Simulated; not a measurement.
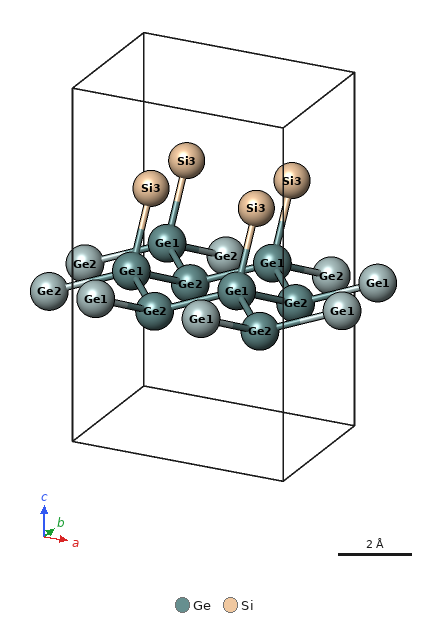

Figure 1. The structure as given in the input (ball-and-stick view of the 2 × 2 repeat of the cell, with the vacuum cut short, seen slightly off an axis; neighbours outside the cell are drawn fainter; atoms are numbered from 1 in the order of the input). An atom can appear more than once, as a periodic image.

# Ge₂Si: single-point calculation (part 1 of 2)

- system: Ge₂Si (slab, 3 atoms in the cell)
- method: DFT PBE+D3(BJ), scalar-relativistic, plane waves, PAW, PAW set soft_1, spin-polarised

Figures and captions count atoms from 1; the log counts them from 0 in places.

### Input
```yaml
crystal:
  lattice:
    - [4.0226895311, 0.0, 0.0]
    - [-2.0113447656, 3.4837513255, 0.0]
    - [0.0, 0.0, 17.6842610258]
  atoms:
    - { symbol: Ge, position: [0.3333333333, 0.6666666667, 0.2648830516] }
    - { symbol: Ge, position: [0.6666666667, 0.3333333333, 0.2261898303] }
    - { symbol: Si, position: [0.4444444444, 0.8888888889, 0.3892874583], spin: 2.0 }
basis:
  ecutwfc: 420
kpoints:
  mp_grid: { grid: [9, 9, 1] }
hamiltonian:
  xc: pbe
  pseudopotentials: { kind: paw, paw: { folder: soft_1 } }
  dispersion: d3bj
scf:
  occupations: { method: gaussian, width: 0.1 }
output:
  forces: true
  eigenvalues: true
  populations: true
  write_density: true
  write_potential: true
  elf: true
  volumetric_format: npy
magnetization:
  spin_polarized: true
efield:
  axis: 3
  dipole_correction: true
  ramp_width: 0.04
```

Run as:
```bash
dft run input.yaml --threads 1 --pin off --max-ram 3072MiB --backend cpu --events-out ev --progress --plain --runs-dir out
```

### The program's output
```
Engine: dft, aarch64-unknown-linux-gnu
Pseudopotentials: kind: paw
Pseudopotential: Ge, paw, valence charge 14, recommended cutoff 420 eV (normal), [file]
Pseudopotential: Si, paw, valence charge 4, recommended cutoff 420 eV (normal), [file]
Functional definition: PBE
  parameter kappa = 0.804
  parameter beta = 0.06672455060314922
  exchange = pbe_x(kappa = kappa, mu = beta*pi^2/3)
  correlation = pbe_c(beta = beta)
Crystal: 3 atoms, lattice volume = 247.828 Å³
Basis set: ecut = 420 eV, 4895 PW (Γ), exchange–correlation on 54×54×240 points (8 copies of the dense FFT grid, shifted against one another)
Bands: 21, of which v1, the nominal top of the filled ones, is band 16 counted from 1 (15 counted from 0)
Symmetry: 2 space group operations
k-points: 25 of 81 (time reversal used)
Non-local potential: Ge, projectors of the file, l = 0: 2, l = 1: 2, l = 2: 3, l = 3: 1
Non-local potential: Si, projectors of the file, l = 0: 2, l = 1: 2, l = 2: 1
PAW form: soft (Blöchl's): semilocal exchange-correlation on the pseudo side does not see the compensation charge
PAW one-centre angular grid: Ge, 590 points (default); XC on 64 Gauss nodes
PAW one-centre angular grid: Si, 110 points (default); XC on 64 Gauss nodes
Initial density: superposition of atomic densities (neutral atoms: chi_scale 0, normalization atom)
Starting moments: Σ|m| = 2 μB on 1 of 3 sites
Initial wavefunctions: pseudopotential atomic-orbital guess
Functional: x = pbe(κ = 0.804, μ = 0.2195149727645171), c = pbe(β = 0.06672455060314922)
SCF iter   1: F=—  HF=-9223.272351 eV  |F-HF|=—  |Δ(HF+E_count)|=         —  Δρ=1.26e-2 (↑1.26e-2 ↓1.22e-2)  dr2=1.10e0  dr2_m=2.01e-1  M=0.521 μB ∫|m|=0.777 μB  β_m=0.30  ethr=3.10e-3  p=-0.000 e·Å  D=-1.32e-9 V/Å  ΔV_dip=0.00 eV  dr2_dipole=2.27e-2  V_vac-E_F(+/−)=5.36/5.36 eV  ⟨swp⟩=7.5  Hψ=5865  notcnv=0
efield: sawtooth ramp at fractional position 0.7877 (placed from the atoms, in the widest stretch of the axis that holds none; the zero of the levels goes with the place), width 0.0400; the density the first Hamiltonian is built on has a dipole p = -0.000 e·Å; the dipole correction subtracts the counter field D = -1.32e-9 V/Å, which shifts the + side's vacuum level by +0.00 eV against the − side's; the planar-averaged density in the ramp window peaks in size at 1.4e-7 e/Å³
preconditioner: auto → LDOS  [metal: Δε(μ)=0.096 eV  Ē_g=7.949 eV  σ=0.100 eV  W_gap=0.50  n_scr=40 (ndim 8)  ℏωp=8.2 eV  f_vac=0.610  D(μ)=1.09/eV (n_scr^D=4)]
spin=Collinear: LDOS preconditioning applied to the charge; magnetization (m = ρ↑ − ρ↓) channel mixes plain (no charge-response kernel on spin).
SCF iter   2: F=—  HF=-9223.312471 eV  |F-HF|=—  |Δ(HF+E_count)|=   4.01e-2  Δρ=9.17e-3 (↑9.17e-3 ↓8.98e-3)  dr2=4.49e-1  dr2_m=1.14e-1  M=0.459 μB ∫|m|=0.683 μB  β_m=0.30  ethr=3.10e-3  p=-0.000 e·Å  D=-2.25e-4 V/Å  ΔV_dip=0.00 eV  dr2_dipole=3.35e-3  V_vac-E_F(+/−)=4.98/4.98 eV  ⟨swp⟩=2.2  Hψ=1640  notcnv=0  defer=32  κ⁻¹=1.0e0(r=1)
SCF iter   3: F=—  HF=-9223.335997 eV  |F-HF|=—  |Δ(HF+E_count)|=   2.35e-2  Δρ=5.53e-3 (↑5.45e-3 ↓5.53e-3)  dr2=2.40e-2  dr2_m=6.25e-2  M=0.423 μB ∫|m|=0.611 μB  β_m=0.30  ethr=1.40e-3  p=-0.015 e·Å  D=-1.08e-2 V/Å  ΔV_dip=0.19 eV  dr2_dipole=2.99e-3  V_vac-E_F(+/−)=4.49/4.30 eV  ⟨swp⟩=3.3  Hψ=1665  notcnv=0  defer=34  κ⁻¹=5.1e-3(r=2)
SCF iter   4: F=—  HF=-9223.403987 eV  |F-HF|=—  |Δ(HF+E_count)|=   6.80e-2  Δρ=4.28e-3 (↑4.28e-3 ↓4.11e-3)  dr2=4.85e-3  dr2_m=3.92e-2  M=0.354 μB ∫|m|=0.522 μB  β_m=0.30  ethr=7.51e-5  p=-0.036 e·Å  D=-2.66e-2 V/Å  ΔV_dip=0.47 eV  dr2_dipole=2.57e-5  V_vac-E_F(+/−)=4.60/4.13 eV  ⟨swp⟩=2.2  Hψ=1763  notcnv=0  defer=31  κ⁻¹=1.0e-3(r=3)
SCF iter   5: F=—  HF=-9223.445348 eV  |F-HF|=—  |Δ(HF+E_count)|=   4.14e-2  Δρ=3.40e-3 (↑3.40e-3 ↓3.32e-3)  dr2=1.31e-3  dr2_m=2.55e-2  M=0.289 μB ∫|m|=0.444 μB  β_m=0.30  ethr=1.52e-5  p=-0.039 e·Å  D=-2.85e-2 V/Å  ΔV_dip=0.50 eV  dr2_dipole=3.13e-4  V_vac-E_F(+/−)=4.56/4.05 eV  ⟨swp⟩=2.0  Hψ=1371  notcnv=0  defer=32  κ⁻¹=6.4e-4(r=4)
SCF iter   6: F=—  HF=-9223.473427 eV  |F-HF|=—  |Δ(HF+E_count)|=   2.81e-2  Δρ=2.77e-3 (↑2.77e-3 ↓2.70e-3)  dr2=1.03e-3  dr2_m=1.69e-2  M=0.233 μB ∫|m|=0.377 μB  β_m=0.30  ethr=4.10e-6  p=-0.041 e·Å  D=-3.01e-2 V/Å  ΔV_dip=0.53 eV  dr2_dipole=2.38e-4  V_vac-E_F(+/−)=4.58/4.05 eV  ⟨swp⟩=2.0  Hψ=1299  notcnv=0  defer=32  κ⁻¹=1.6e-5(r=5)
SCF iter   7: F=—  HF=-9223.492801 eV  |F-HF|=—  |Δ(HF+E_count)|=   1.94e-2  Δρ=2.25e-3 (↑2.25e-3 ↓2.19e-3)  dr2=3.52e-4  dr2_m=1.12e-2  M=0.191 μB ∫|m|=0.321 μB  β_m=0.30  ethr=3.21e-6  p=-0.048 e·Å  D=-3.54e-2 V/Å  ΔV_dip=0.63 eV  dr2_dipole=7.66e-5  V_vac-E_F(+/−)=4.60/3.98 eV  ⟨swp⟩=2.0  Hψ=1345  notcnv=0  defer=32  κ⁻¹=4.0e-6(r=6)
SCF iter   8: F=—  HF=-9223.505612 eV  |F-HF|=—  |Δ(HF+E_count)|=   1.28e-2  Δρ=1.83e-3 (↑1.83e-3 ↓1.78e-3)  dr2=1.22e-4  dr2_m=7.40e-3  M=0.159 μB ∫|m|=0.275 μB  β_m=0.48  ethr=1.10e-6  p=-0.048 e·Å  D=-3.51e-2 V/Å  ΔV_dip=0.62 eV  dr2_dipole=2.94e-5  V_vac-E_F(+/−)=4.60/3.98 eV  ⟨swp⟩=2.0  Hψ=1333  notcnv=0  defer=32
Mixer restart at iter 8: flushing history
spin-set hold released at iteration 8 (site moments contracting): the magnetisation degrees of freedom join the quasi-Newton model from the next iteration; the mixer history was flushed
SCF iter   9: F=—  HF=-9223.519046 eV  |F-HF|=—  |Δ(HF+E_count)|=   1.34e-2  Δρ=1.30e-3 (↑1.30e-3 ↓1.26e-3)  dr2=7.57e-5  dr2_m=3.71e-3  M=0.118 μB ∫|m|=0.212 μB  β_m=0.65  ethr=3.80e-7  p=-0.048 e·Å  D=-3.49e-2 V/Å  ΔV_dip=0.62 eV  dr2_dipole=1.24e-5  V_vac-E_F(+/−)=4.59/3.97 eV  ⟨swp⟩=3.0  Hψ=1518  notcnv=0  defer=32
density mixer auto → msr1: a metal under ldos (density of states about μ 0.76 of a free-electron gas's, 40 screened modes)
SCF iter  10: F=—  HF=-9223.534305 eV  |F-HF|=—  |Δ(HF+E_count)|=   1.53e-2  Δρ=2.43e-4 (↑2.03e-4 ↓2.43e-4)  dr2=6.57e-5  dr2_m=1.09e-4  M=0.011 μB ∫|m|=0.049 μB  β_m=0.82  ethr=2.37e-7  p=-0.048 e·Å  D=-3.47e-2 V/Å  ΔV_dip=0.61 eV  dr2_dipole=1.46e-5  V_vac-E_F(+/−)=4.58/3.97 eV  ⟨swp⟩=4.0  Hψ=2395  notcnv=0  defer=33
SCF iter  11: F=—  HF=-9223.534908 eV  |F-HF|=—  |Δ(HF+E_count)|=   6.04e-4  Δρ=1.20e-4 (↑1.20e-4 ↓9.09e-5)  dr2=4.96e-5  dr2_m=2.21e-5  M=0.006 μB ∫|m|=0.024 μB  β_m=0.82  ethr=2.05e-7  p=-0.048 e·Å  D=-3.54e-2 V/Å  ΔV_dip=0.63 eV  dr2_dipole=1.01e-5  V_vac-E_F(+/−)=4.59/3.97 eV  ⟨swp⟩=3.8  Hψ=2270  notcnv=0  defer=25
SCF iter  12: F=—  HF=-9223.535025 eV  |F-HF|=—  |Δ(HF+E_count)|=   1.17e-4  Δρ=6.35e-5 (↑6.35e-5 ↓5.29e-5)  dr2=8.94e-7  dr2_m=7.54e-6  M=0.003 μB ∫|m|=0.014 μB  β_m=0.91  ethr=1.55e-7  p=-0.048 e·Å  D=-3.51e-2 V/Å  ΔV_dip=0.62 eV  dr2_dipole=4.14e-9  V_vac-E_F(+/−)=4.59/3.97 eV  ⟨swp⟩=2.0  Hψ=1347  notcnv=0  defer=25
SCF iter  13: F=—  HF=-9223.535081 eV  |F-HF|=—  |Δ(HF+E_count)|=   5.59e-5  Δρ=2.21e-5 (↑1.83e-5 ↓2.21e-5)  dr2=5.31e-7  dr2_m=8.46e-7  M=0.001 μB ∫|m|=0.005 μB  β_m=0.93  ethr=2.79e-9  p=-0.048 e·Å  D=-3.51e-2 V/Å  ΔV_dip=0.62 eV  dr2_dipole=8.47e-10  V_vac-E_F(+/−)=4.59/3.97 eV  ⟨swp⟩=3.8  Hψ=2249  notcnv=0  defer=25
SCF iter  14: F=—  HF=-9223.535087 eV  |F-HF|=—  |Δ(HF+E_count)|=   6.16e-6  Δρ=6.54e-6 (↑5.42e-6 ↓6.54e-6)  dr2=2.72e-7  dr2_m=5.21e-8  M=-0.000 μB ∫|m|=0.001 μB  β_m=0.84  ethr=1.66e-9  p=-0.048 e·Å  D=-3.51e-2 V/Å  ΔV_dip=0.62 eV  dr2_dipole=5.49e-9  V_vac-E_F(+/−)=4.59/3.97 eV  ⟨swp⟩=3.0  Hψ=2122  notcnv=0  defer=25
SCF iter  15: F=—  HF=-9223.535087 eV  |F-HF|=—  |Δ(HF+E_count)|=   1.33e-7  Δρ=3.25e-6 (↑2.81e-6 ↓3.25e-6)  dr2=1.48e-8  dr2_m=1.82e-8  M=-0.000 μB ∫|m|=0.000 μB  β_m=0.91  ethr=3.13e-10  p=-0.048 e·Å  D=-3.51e-2 V/Å  ΔV_dip=0.62 eV  dr2_dipole=7.22e-10  V_vac-E_F(+/−)=4.59/3.97 eV  ⟨swp⟩=13.8  Hψ=8613  notcnv=0
SCF iter  16: F=—  HF=-9223.535088 eV  |F-HF|=—  |Δ(HF+E_count)|=   9.57e-8  Δρ=1.23e-6 (↑1.23e-6 ↓1.08e-6)  dr2=4.47e-9  dr2_m=2.46e-9  M=-0.000 μB ∫|m|=0.000 μB  β_m=0.87  ethr=4.63e-11  p=-0.048 e·Å  D=-3.51e-2 V/Å  ΔV_dip=0.62 eV  dr2_dipole=1.99e-10  V_vac-E_F(+/−)=4.59/3.97 eV  ⟨swp⟩=10.3  Hψ=6792  notcnv=0
SCF iter  17: F=—  HF=-9223.535088 eV  |F-HF|=—  |Δ(HF+E_count)|=   1.27e-8  Δρ=5.00e-7 (↑4.47e-7 ↓5.00e-7)  dr2=6.75e-10  dr2_m=4.23e-10  M=-0.000 μB ∫|m|=0.000 μB  β_m=0.84  ethr=1.40e-11  p=-0.048 e·Å  D=-3.51e-2 V/Å  ΔV_dip=0.62 eV  dr2_dipole=5.99e-11  V_vac-E_F(+/−)=4.59/3.97 eV  ⟨swp⟩=9.0  Hψ=6228  notcnv=0
SCF iter  18: F=—  HF=-9223.535088 eV  |F-HF|=—  |Δ(HF+E_count)|=   2.27e-9  Δρ=1.48e-7 (↑1.29e-7 ↓1.48e-7)  dr2=3.88e-11  dr2_m=3.78e-11  M=-0.000 μB ∫|m|=0.000 μB  β_m=0.83  ethr=2.11e-12  p=-0.048 e·Å  D=-3.51e-2 V/Å  ΔV_dip=0.62 eV  dr2_dipole=1.38e-12  V_vac-E_F(+/−)=4.59/3.97 eV  ⟨swp⟩=8.5  Hψ=5670  notcnv=0
SCF iter  19: F=-9223.535088 eV  HF=-9223.535088 eV  |F-HF|=5.46e-12  |Δ(HF+E_count)|=  1.96e-10  Δρ=4.49e-8 (↑4.42e-8 ↓4.49e-8)  dr2=2.84e-12  dr2_m=3.99e-12  M=0.000 μB ∫|m|=0.000 μB  ethr=1.00e-12  p=-0.048 e·Å  D=-3.51e-2 V/Å  ΔV_dip=0.62 eV  dr2_dipole=6.94e-19  V_vac-E_F(+/−)=4.59/3.97 eV  ⟨swp⟩=7.1  Hψ=4970  notcnv=0
SCF 1 converged in 19 iterations: F = -9223.535088 eV  dr2 = 2.84e-12
  greatest PAW one-centre occupation: 0.998 electrons in one spin orbital (limit 2), on the Ge atom at site 1 (counted from 0), in its partial waves of l = 2
```

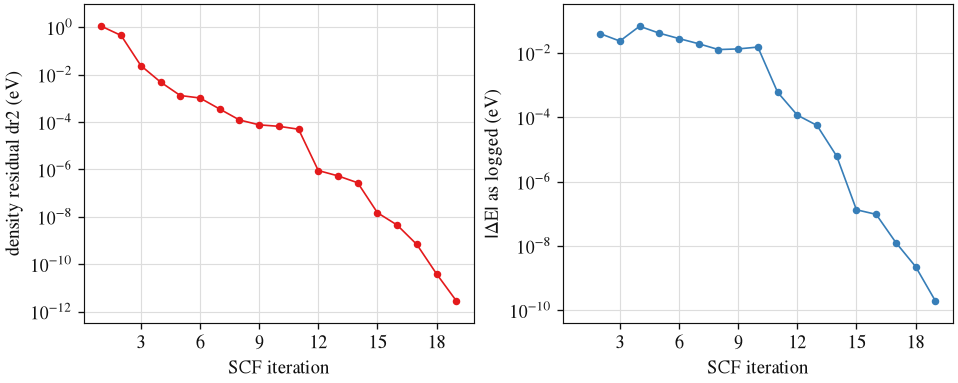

Figure 2. Convergence of the self-consistent field: density residual dr2 and size of the energy change against the SCF iteration. The residual falls at every step.

Time and hardware: the PBE+D3(BJ) single point behind this (3 atoms in its input) took 58 s (wall time) on one thread of Arm Neoverse V1, with a peak memory of 0.51 GiB. The host was shared, and the program was a development build.
